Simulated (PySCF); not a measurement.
Run report: LiH, single-point calculation

- system: LiH, multiplicity 3
- method: B2PLYP/ccECP-cc-pVTZ, UKS, core potentials ccecp (PySCF 2.14.0)

The geometry is that of the parent species in another charge or spin state.

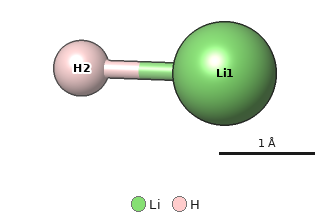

Fig. 1: The input geometry (ball-and-stick view, seen at a tilt; atoms are numbered from 1 in the order of the input). Sticks mark near contacts. Bond lengths as drawn: H–Li 1.60 Å.

## Input (job.py)
```python
from pyscf import gto, dft, mp

system = gto.M(
    atom='''
Li   0.000000   0.000000   0.000000
H    0.000000   0.000000   1.595700
''',
    ecp={'Li': 'ccecp', 'H': 'ccecp'},
    verbose=3,
    spin=2,
    max_memory=1860,
    basis='ccecp-cc-pvtz',
)

mf = dft.UKS(system)
mf.xc = '0.53*HF + 0.47*B88, 0.73*LYP'
mf.grids.level = 5
mf.conv_tol = 1e-10
mf.kernel()
if not mf.converged:
    mf = mf.newton().run(mf.mo_coeff, mf.mo_occ)

pt = mp.MP2(mf).run()
energy = mf.e_tot + 0.27 * pt.e_corr
print('PT2 part  %.8f' % (0.27 * pt.e_corr))
print('Final energy', energy)
```

Hardware: 1 thread of Arm Neoverse V2, 24 GiB of memory available, shared host.

Command:
```bash
OMP_NUM_THREADS=1 python job.py
```

## What the program printed
```
WARN: HOMO -0.0545173580534894 >= LUMO -0.296910177086193

WARN: HOMO -0.136441568596574 >= LUMO -0.140879985223408

converged SCF energy = -0.663873281845297  <S^2> = 2  2S+1 = 3
E(UMP2) = -0.664716784019459  E_corr = -0.000843502174161695
E(SCS-UMP2) = -0.664154449236684  E_corr = -0.000281167391387232
PT2 part  -0.00022775
Final energy -0.6641010274323207
```

## Results in brief

- outcome: converged
- total energy: −0.664101 hartree
- SCF energy: −0.663873 hartree
- basis functions: 43
- ⟨S²⟩: 2.000
- dipole moment: 4.44 D
- wall time: 2.1 s
- peak memory: 0.23 GiB
